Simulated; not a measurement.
# Layer-resolved density of states of four layers of honeycomb BAs

The density of states of four layers of honeycomb BAs, projected onto the atoms of each layer (PBE-D3(BJ), 18 × 18 k-points in the plane). Symbols along the top name the layers, the dashed line is the valence edge. The brightest or darkest 1 % of values share one colour.

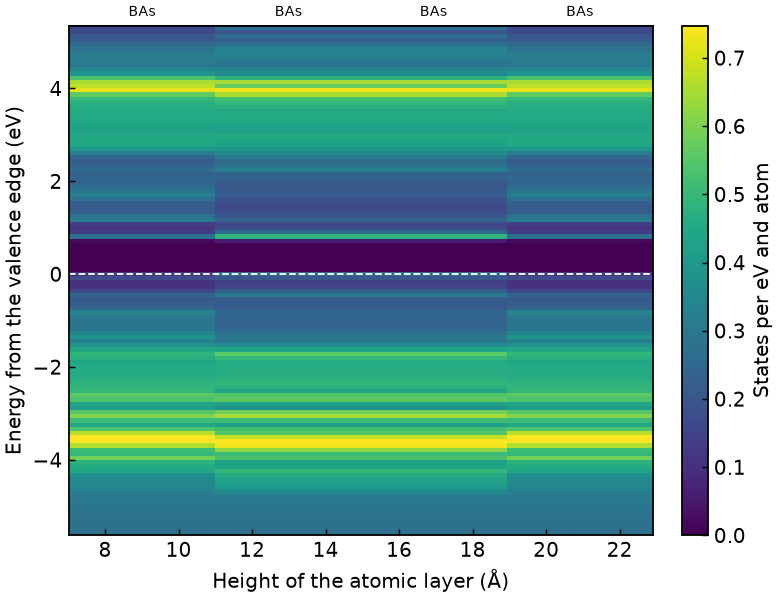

On this mesh of k-points the gap is 0.69 eV, and no layer has states in it. Whether such a sheet can be made isn't tested here.

Unless a measurement is named, the values are calculated.

Cost of the run (SCF, bands and DOS, PBE-D3(BJ), BAs, 8 atoms, k-mesh 18×18×1, cutoff 420 eV): 48 s of wall time on 2 threads of Arm Neoverse V1, shared host.
